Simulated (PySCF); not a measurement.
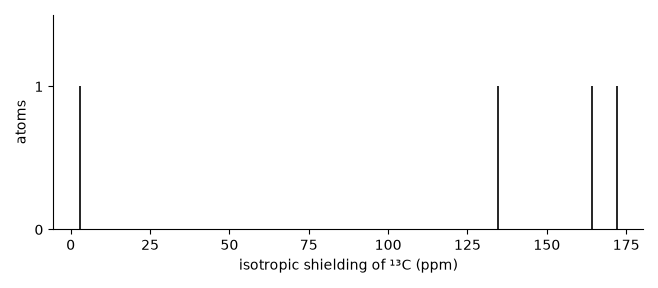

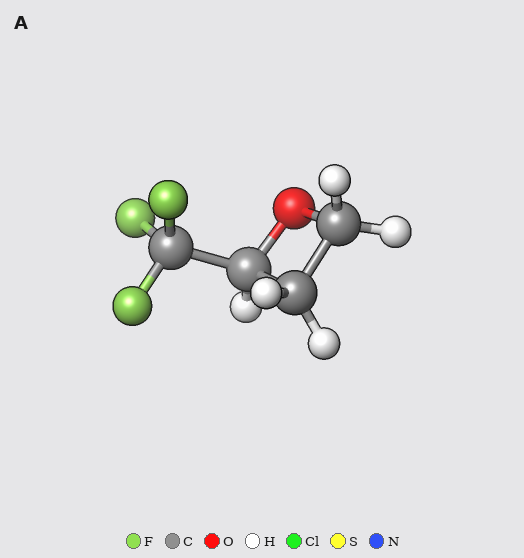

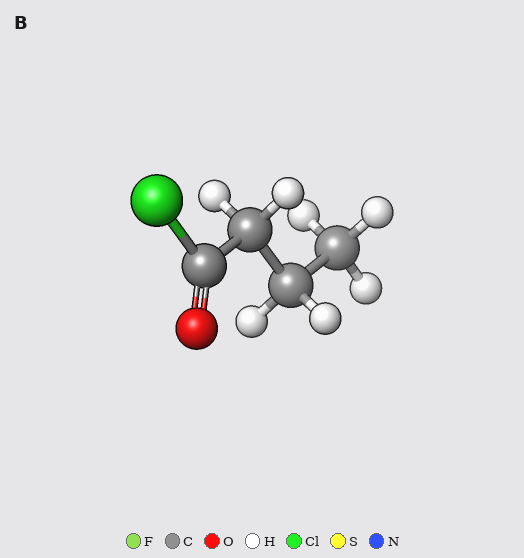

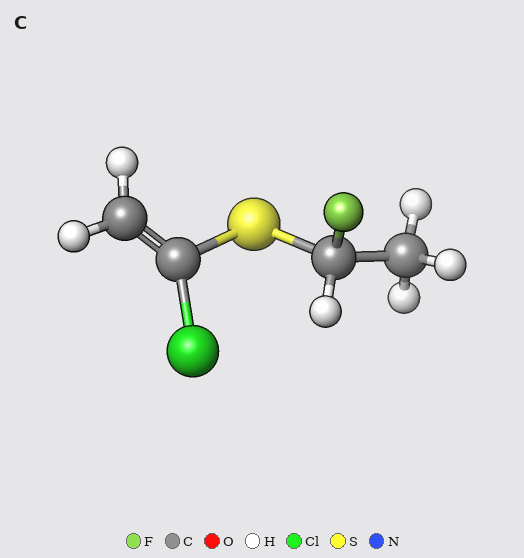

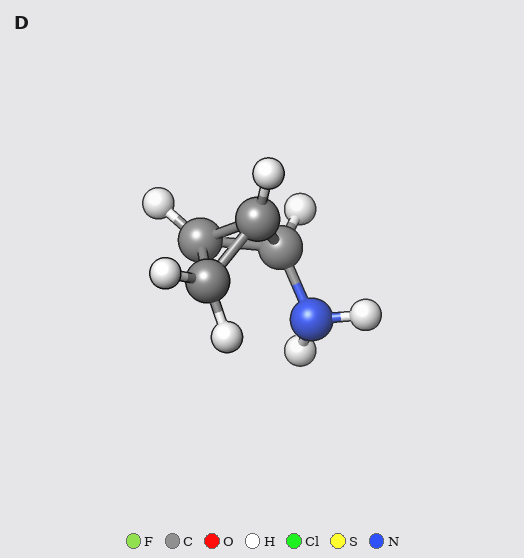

The sticks are computed shieldings of one of the molecules, for one fixed geometry (GFN2-xTB) with near-equal lines merged to their mean. Low shielding means a high chemical shift. Method: GIAO PBE0/pcSseg-1 NMR shielding, non-relativistic, gas phase (PySCF 2.14.0).

Match the spectrum to a structure.

B, `CCCC(=O)Cl`. Its 4 C atoms give lines at 2.9, 134.6, 164.3, 172.0 ppm.

Run times: 4 timed runs behind this (PBE0/pcSseg-1 NMR shielding; inputs of 12 to 13 atoms) took 13 to 39 s of wall time each, on one thread of Arm Neoverse N1. The hosts were shared, so the times are rough.
